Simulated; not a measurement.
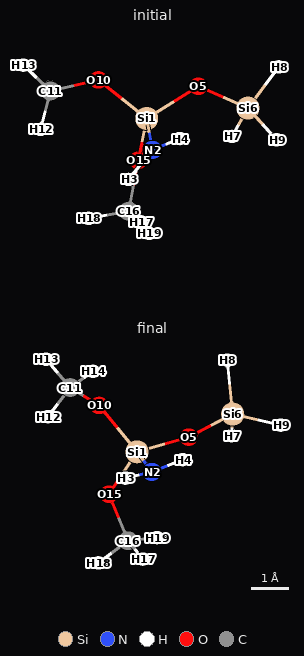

The structure of C2H11NO3Si2 before (top) and after (bottom) a relaxation, at one scale.

Style: ball-and-stick. Shown face on.

The run prepares the start of a later molecular dynamics calculation, from a guessed geometry.

Level of theory: RHF/6-31G* in the program. Settings: no spin polarisation; force threshold 0.02 eV/Å; at most 40 steps.

Question: Summarise the run.

Answer: After 34 accepted moves (37 points after the start) the energy has fallen by 1.075 eV. The largest force component goes from 2.6 to 0.0082 eV/Å. The line search rejected the trial steps at points 16, 29, 30 of the run, counted from 0. The forces were under the threshold at step 27 (counted from 0), but the run went on from there. The atom that moves furthest after the best rigid fit is H8 (1.50 Å). By element the largest moves are H 1.50 Å, O 1.18 Å, C 0.74 Å, Si 0.69 Å, N 0.37 Å. Near-neighbour distances that change, for instance: Si1–N2 1.820 → 1.702 Å, N2–H3 1.060 → 0.998 Å, O5–Si6 1.680 → 1.624 Å, Si1–O10 1.679 → 1.625 Å. Bond angles that change, for instance: Si1–O5–Si6 125.0° → 167.0°, H3–N2–H4 120.0° → 111.4°, O10–Si1–O15 109.5° → 105.3°. Among other motions, groups turn about Si1–O15 by about 70°, O15–C16 by about 70°, Si1–O10 by about 65°. Cost: 48 s on 4 threads of AMD EPYC 9R45 96-Core Processor (Zen 5), with other jobs on the host, peak memory 0.49 GiB.

Limits of the set-up: Hartree-Fock leaves out electron correlation.
